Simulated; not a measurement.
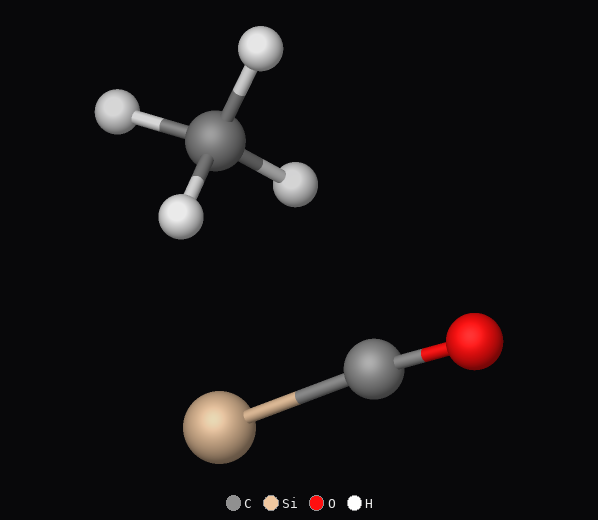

The computed structure is the end point of a PBE0-D4/def2-TZVP optimisation. No frequency run is at hand to confirm it as a minimum. Level of theory: RKS PBE0-D4/def2-TZVPP.

Computed properties:

The species is C₂H₄OSi.
- HOMO energy (Kohn–Sham orbital): −5.31 eV
- LUMO energy (Kohn–Sham orbital): −3.03 eV
- HOMO–LUMO gap: 2.28 eV
- dispersion correction: −12.5 kJ/mol

Time and hardware: the PBE0-D4/def2-TZVPP run behind this (8 atoms in its input) needed 5.5 s on 2 threads of Arm Neoverse N1. The host was shared, so the time is rough. The program was a development build.
